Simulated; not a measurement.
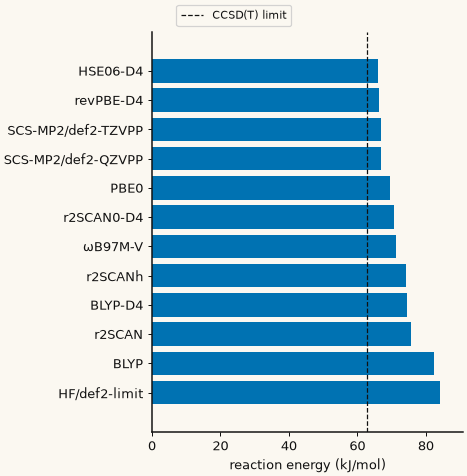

Electronic reaction energy of CH₅FGeO ([CH3][GeH]([OH])[F]) + NH₃ (N) → CH₇GeNO ([CH3][GeH]([NH2])[OH]) + HF (F) (SMILES in brackets) at several levels (functionals in def2-TZVPP unless a basis is named), isolated molecules at PBE0-D4 triple-zeta geometries, minima by their frequencies, no zero-point or thermal terms. The line is frozen-core CCSD(T) at the basis limit (MP2 extrapolated from triple and quadruple zeta, plus CCSD(T) less MP2 in a smaller set). No dispersion term is added to PBE0, r2SCANh, r2SCAN and BLYP. The distance of SCS-MP2/def2-TZVPP and SCS-MP2/def2-QZVPP to the limit includes basis error.

> What range do the values span, the line included?

From 62.8 kJ/mol (CCSD(T) limit) to 84.2 kJ/mol (HF/def2-limit).

> What do zero-point energy and temperature add?

Zero-point change −4.1 kJ/mol; at 298.15 K and 1 bar the CCSD(T) limit plus thermal terms gives an enthalpy of reaction of 59.6 and a free energy of 61.6 kJ/mol (harmonic PBE0-D4 modes, ideal gas).

Known limits of this run: no scalar relativity up to krypton; outer-core shells are correlated without core-valence functions, which makes the correlated values less sure.
